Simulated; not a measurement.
# Band structure of HfS₂

A single layer of HfS₂ with a hexagonal cell, 2.9 Å from its lowest to its highest nuclei, with a = 3.656 Å in the plane. These bands were taken from a PBE calculation by the program (a plane-wave cutoff of 420 eV and 6 × 6 × 1 k-points). Dots are the computed points. Zero is the top of the valence band.

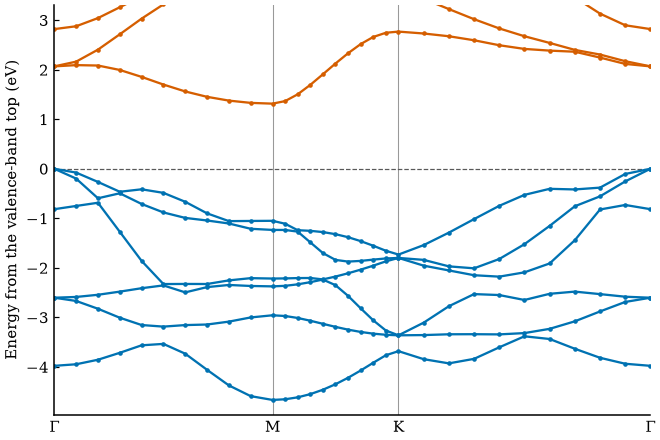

Along this path the valence-band top lies at Γ and the conduction-band bottom at M. The gap between them is 1.31 eV and indirect; the smallest vertical gap is 2.07 eV, at Γ. The top valence bands (6 of them) reach down to −4.7 eV. Gaps from PBE tend to fall short of measured ones, often by a third or more. Spin–orbit coupling is left out.

```
point  highest filled (eV)  lowest empty (eV)  difference (eV)
    Γ                 0.00               2.07             2.07
    M                −1.05               1.31             2.37
    K                −1.73               2.77             4.50
```

Measured cost: 2.5 s on 4 threads of Arm Neoverse V2, shared host (SCF and bands, PBE, HfS2, 3 atoms, k-mesh 6×6×1, cutoff 420 eV).
